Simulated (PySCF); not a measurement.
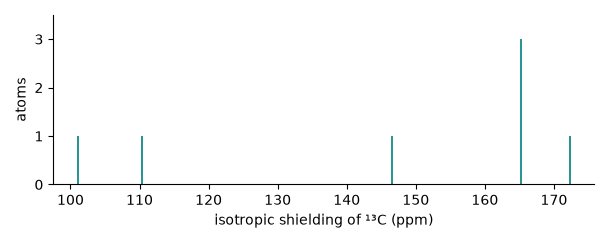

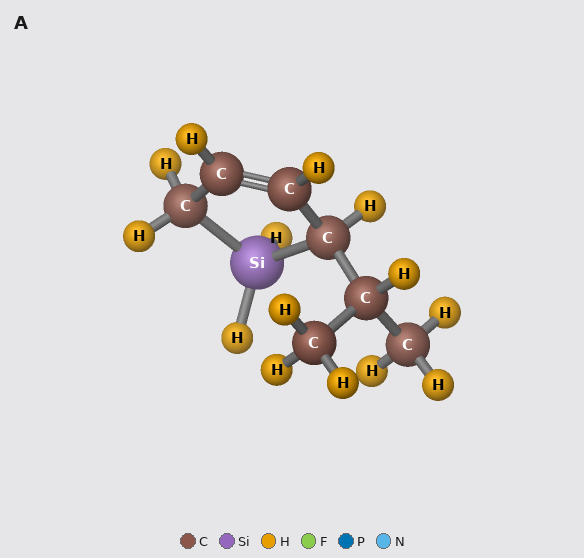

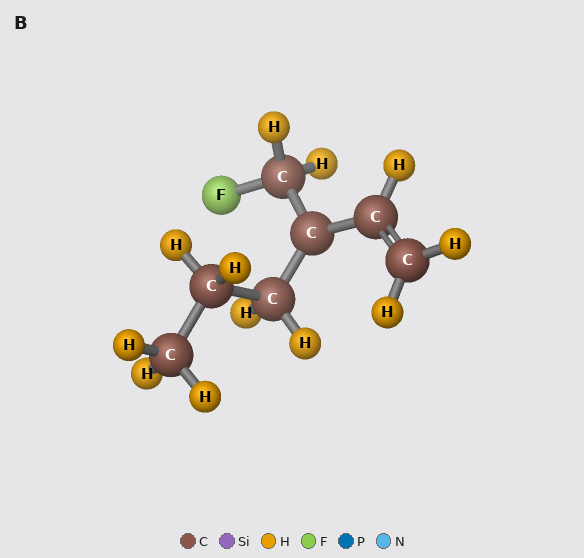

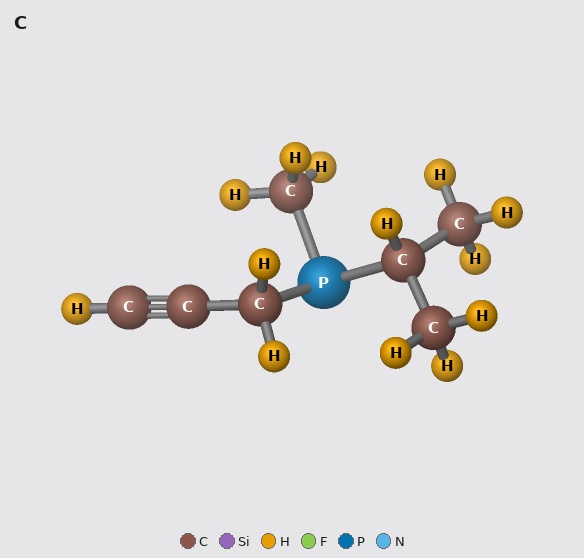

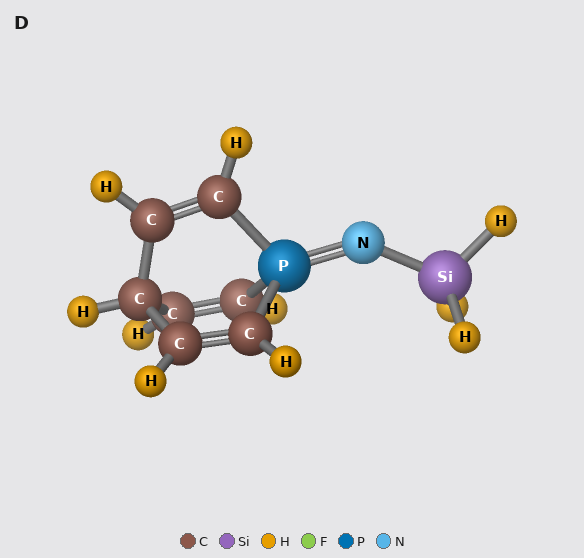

The sticks are computed shieldings of one of the molecules, for one fixed geometry (GFN2-xTB) with near-equal lines merged to their mean. Low shielding means a high chemical shift. Method: GIAO PBE0/pcSseg-1 NMR shielding, non-relativistic, gas phase (PySCF 2.14.0).

### Which molecule gives this pattern?

C, `C#CCP(C)C(C)C`. Its 7 C atoms give lines at 101.1, 110.4, 146.6, 165.2 (3 atoms), 172.3 ppm.

The geometry is semi-empirical. Around P, Si such bond lengths and angles can be off by a tenth of an ångström or more and by several degrees, and values that hang on the shape move with them.

Timing: 4 timed runs behind this (PBE0/pcSseg-1 NMR shielding; inputs of 20 to 22 atoms) took 39 to 75 s of wall time each, on one thread of various Arm Neoverse and Intel Xeon processors. The hosts were shared with other jobs.
